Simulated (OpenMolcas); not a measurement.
**A workflow on C3H8Si (SMILES CC(C)[SiH])**

Aim: a series of 8 runs (HF/ANO-RCC-MB, CASSCF(6,6)/ANO-RCC-VDZP, CASPT2[IPEA 0.1](6,6)/ANO-RCC-VDZP, CASPT2[IPEA 0.5](6,6)/ANO-RCC-VDZP, RASSCF(6,10)/ANO-RCC-VDZP, CASPT2[IPEA 0](6,6)/ANO-RCC-VDZP, SC-NEVPT2(6,6)/ANO-RCC-VDZP) of C3H8Si. 

The results are computed with OpenMolcas 26.06.

1 further run of the same task is left out (set aside as unsound or not needed).

## (1) The molecule

C3H8Si: 12 atoms, total charge 0, spin state singlet. As SMILES, `CC(C)[SiH]`. Geometry: relaxed at PBE0-D4/def2-TZVP. This is one conformer, not always the lowest.

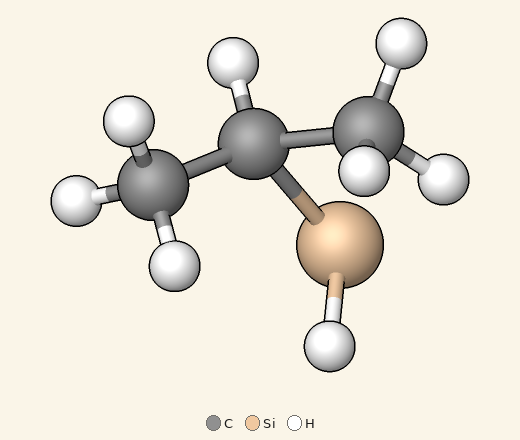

Viewed from a chosen angle; carbon grey, silicon light orange, hydrogen white.

## (2) The energy at HF/ANO-RCC-MB (DKH2) (run 1)

step1.inp

```
* C3H8Si Hartree-Fock

&GATEWAY
 Coord
 12
 bohr
 C     -0.47828968     1.71398160    -2.00840093
 C      0.18443727    -0.82448751    -0.86965196
 C      1.49269467    -0.67557709     1.70850139
 Si    -2.20908984    -2.84536063     0.88363594
 H     -1.58755892     1.48815932    -3.73504369
 H     -1.60740104     2.83251049    -0.68861620
 H      1.20980266     2.80888891    -2.49897383
 H      1.31184788    -1.95473270    -2.17394093
 H      1.41805048     1.22057410     2.50388712
 H      0.53800503    -1.91032414     3.20988880
 H      3.41567997    -1.41257028     1.71681618
 H     -3.54285854    -0.54537496     2.01633777
 Basis = ANO-RCC-MB
 Group = NoSym

&SEWARD

&SCF
 PrOrbitals = 1 2
```

Run with:

```console
$ export MOLCAS_MEM=1860
$ pymolcas step1.inp > step1.log
```

Standard output, shortened:

```text
--- Start Module: gateway ---
[...]
--- Stop Module: gateway /rc=_RC_ALL_IS_WELL_ ---
--- Start Module: seward ---
[...]
      Basis functions           32
--- Stop Module: seward /rc=_RC_ALL_IS_WELL_ ---
[...]
--- Start Module: scf ---
[...]
       Convergence after  11 Iterations
[...]
::    Total SCF energy                               -407.5812280243
[...]
      Total spin, S                                     0.0000000000
[...]
      Total electronic charge=   40.000000
      Total            charge=   -0.000000
[...]
      Dipole Moment (debye):
      Origin of the operator (angstrom)=   -0.3398   -0.5472    0.0811
                   X=  7.2305E-01               Y=  8.8896E-01               Z= -1.0100E-01           Total=  1.1503E+00
      Quadrupole Moment (debye*angstrom):
[...]
--- Stop Module: scf /rc=_RC_ALL_IS_WELL_ ---
[...]
```

Run time: 4.2 s. Hardware: 1 thread of Intel Xeon Platinum 8375C at 2.90GHz (Ice Lake), shared host; peak memory 0.38 GiB.

## (3) The vertical excitations at CASSCF(6,6)/ANO-RCC-VDZP (DKH2, RICD fitting, 4 states averaged) (run 2)

step2.inp

```
&GATEWAY
COORD
12
bohr
C     -0.47828968     1.71398160    -2.00840093
C      0.18443727    -0.82448751    -0.86965196
C      1.49269467    -0.67557709     1.70850139
Si    -2.20908984    -2.84536063     0.88363594
H     -1.58755892     1.48815932    -3.73504369
H     -1.60740104     2.83251049    -0.68861620
H      1.20980266     2.80888891    -2.49897383
H      1.31184788    -1.95473270    -2.17394093
H      1.41805048     1.22057410     2.50388712
H      0.53800503    -1.91032414     3.20988880
H      3.41567997    -1.41257028     1.71681618
H     -3.54285854    -0.54537496     2.01633777
BASIS = ANO-RCC-MB
GROUP = NoSym
&SEWARD
&RASSCF
FILEORB = $CurrDir/step1.ScfOrb
SPIN = 1
NACTEL = 6 0 0
INACTIVE = 17
RAS2 = 6
CIROOT = 4 4 1
ORBLISTING = Nothing
>>> COPY $Project.RunFile RUNFIL1
>>> COPY $Project.RasOrb INPORB
&GATEWAY
COORD
12
bohr
C     -0.47828968     1.71398160    -2.00840093
C      0.18443727    -0.82448751    -0.86965196
C      1.49269467    -0.67557709     1.70850139
Si    -2.20908984    -2.84536063     0.88363594
H     -1.58755892     1.48815932    -3.73504369
H     -1.60740104     2.83251049    -0.68861620
H      1.20980266     2.80888891    -2.49897383
H      1.31184788    -1.95473270    -2.17394093
H      1.41805048     1.22057410     2.50388712
H      0.53800503    -1.91032414     3.20988880
H      3.41567997    -1.41257028     1.71681618
H     -3.54285854    -0.54537496     2.01633777
BASIS = ANO-RCC-VDZP
GROUP = NoSym
RICD
&SEWARD
>>> COPY $Project.RunFile RUNFIL2
&EXPBAS
&RASSCF
FILEORB = $Project.ExpOrb
SPIN = 1
NACTEL = 6 0 0
INACTIVE = 17
RAS2 = 6
CIROOT = 4 4 1
ORBLISTING = Nothing
```

Run with:

```console
$ export MOLCAS_MEM=1860
$ pymolcas step2.inp > step2.log
```

Standard output, shortened:

```text
--- Start Module: gateway ---
[...]
      Basis functions           32
[...]
      Number of active orbitals                  6
[...]
      Spin quantum number                      0.0
[...]
      Active orbitals                            6
[...]
      Number of CSFs                           175
[...]
      Number of root(s) required                 4
[...]
      Convergence after 14 iterations
[...]
      printout of CI-coefficients larger than  0.05 for root  1
      energy=    -407.619806
      conf/sym  111111     Coeff  Weight
             1  222000  -0.96666 0.93444
             2  22ud00   0.10962 0.01202
            11  220200   0.07704 0.00594
            13  220020   0.06774 0.00459
            21  2ud0ud   0.08511 0.00724
            23  u2d200   0.06966 0.00485
[...]
      Natural orbitals and occupation numbers for root  1
      sym 1:   1.979348   1.966973   1.955621   0.039731   0.034931   0.023396
      Natural orbitals and occupation numbers for root  2
      sym 1:   1.971461   1.949020   0.977376   1.031823   0.036437   0.033884
      Natural orbitals and occupation numbers for root  3
      sym 1:   1.970522   1.085607   1.927383   0.930846   0.043693   0.041950
[...]
::    RASSCF root number  1 Total energy:   -407.61980584
::    RASSCF root number  2 Total energy:   -407.48011203
[...]
      Basis functions          100
[...]
      Convergence after 14 iterations
[...]
      Natural orbitals and occupation numbers for root  1
      sym 1:   1.983829   1.973529   1.957898   0.035179   0.030980   0.018585
      Natural orbitals and occupation numbers for root  2
      sym 1:   1.975208   1.953154   0.916113   1.094723   0.034251   0.026551
      Natural orbitals and occupation numbers for root  3
      sym 1:   1.967511   1.100357   1.933212   0.917987   0.049498   0.031435
      Natural orbitals and occupation numbers for root  4
      sym 1:   1.944641   1.877592   0.150879   1.972464   0.041189   0.013236
      ************************************************************************************************************************
      *                                                    Final results                                                     *
[...]
::    RASSCF root number  1 Total energy:   -407.84324417
::    RASSCF root number  2 Total energy:   -407.70114350
::    RASSCF root number  3 Total energy:   -407.63940670
::    RASSCF root number  4 Total energy:   -407.55633856
[...]
```

Wall time 17 s (1 thread of Intel Xeon Platinum 8375C at 2.90GHz (Ice Lake), shared host); peak memory 0.38 GiB.

The roots found:

| excited state | energy (eV) |
| --- | --- |
| 1 | 3.867 |
| 2 | 5.547 |
| 3 | 7.807 |

Runs 3 to 5 aren't shown in full; the table further down has their settings and results.

(Part 1 of 2 ends here.)
